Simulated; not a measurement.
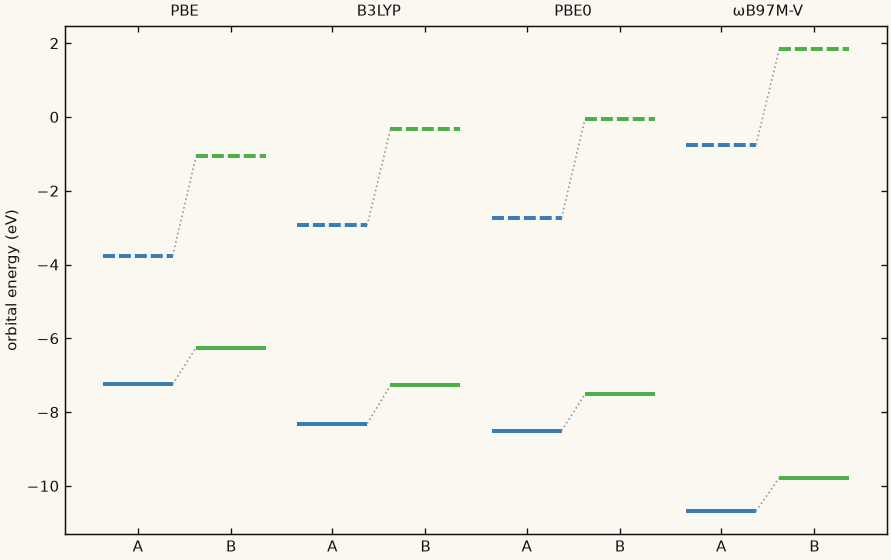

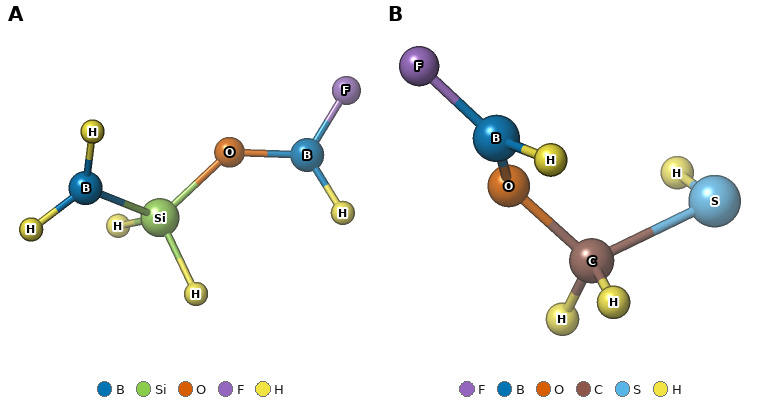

One change: A, B₂SiH₅OF (SMILES B[SiH2]OBF), becomes B, CH₄BFOS (SMILES FBOCS). BSiH₄ (bound through Si) on O is replaced by CH₃S (bound through C). HOMO (solid) and LUMO (dashed) computed in def2-TZVPP at PBE0-D4/def2-TZVP geometries, both minima by their frequencies, gas phase. Empty levels above zero depend strongly on the basis.

Q: What does the change do to HOMO and LUMO?

A: PBE: the HOMO rises by 0.99 eV, the LUMO rises by 2.69 eV, and the separation goes from 3.48 to 5.18 eV. B3LYP: the HOMO rises by 1.04 eV, the LUMO rises by 2.61 eV, and the separation goes from 5.37 to 6.94 eV. PBE0: the HOMO rises by 0.98 eV, the LUMO rises by 2.67 eV, and the separation goes from 5.77 to 7.46 eV. ωB97M-V: the HOMO rises by 0.91 eV, the LUMO rises by 2.60 eV, and the separation goes from 9.93 to 11.62 eV.

Q: Do the functionals agree on the effect?

A: They agree on the direction for both levels; the HOMO shift lies between 0.91 and 1.04 eV and the LUMO shift between 2.60 and 2.69 eV, while the separations themselves differ by up to 6.4 eV between functionals.

Note: one conformer of each flexible molecule.
